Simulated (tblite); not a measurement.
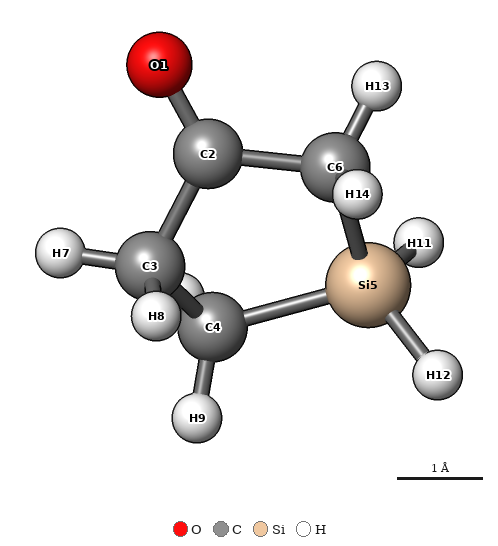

Figure 1. The input geometry (ball-and-stick view, seen at a tilt; atoms are numbered from 1 in the order of the input). Bond lengths as drawn: C–C 1.51 to 1.53 Å, C–H 1.09 Å, C–O 1.20 Å, C–Si 1.90 to 1.91 Å and H–Si 1.46 to 1.47 Å.

**C$_{4}$H$_{8}$OSi: relaxed scan**

- system: C$_{4}$H$_{8}$OSi
- method: GFN2-xTB relaxed scan under a harmonic restraint, gas phase (tblite 0.8.0)

**The input**
```
{"job": {"xc": "GFN2-xTB", "basis": "xTB", "coordinate": [["t", [5, 1, 2, 3], 1.0]], "kind": "drive"}, "charge": 0, "multiplicity": 1}
O      2.478410     0.465358     0.303885
C      1.341528     0.299532    -0.053975
C      0.742027    -1.046962    -0.402282
C     -0.616196    -1.170455     0.294107
Si    -1.333637     0.599688     0.324306
C      0.319088     1.400528    -0.178311
H      1.428425    -1.849206    -0.127865
H      0.607652    -1.070809    -1.486860
H     -1.242992    -1.902309    -0.212183
H     -0.466953    -1.536213     1.310476
H     -1.784346     1.016804     1.651483
H     -2.376230     0.811163    -0.683303
H      0.633507     2.273479     0.389698
H      0.291135     1.697405    -1.227557
```

The first line tells a small driver script what to run in tblite; the rest is the geometry in Å.

Hardware: 1 CPU thread, shared host.

Run as:
```bash
OMP_NUM_THREADS=1 python <driver script> task.json out
```

**Log**
```
point  coordinate     E/eV
  0    -30.600     -501.29818
  1    -15.400     -501.26226
  2     -0.000     -501.24416
  3     15.400     -501.26082
  4     30.600     -501.29630
  5     45.400     -501.31655
```

**Results in brief**

```tsv
quantity	value
outcome	converged
wall time	0.84 s
peak memory	0.19 GiB
```

Hardware used: one thread of Intel Xeon Platinum 8488C. The machine was shared with other jobs.
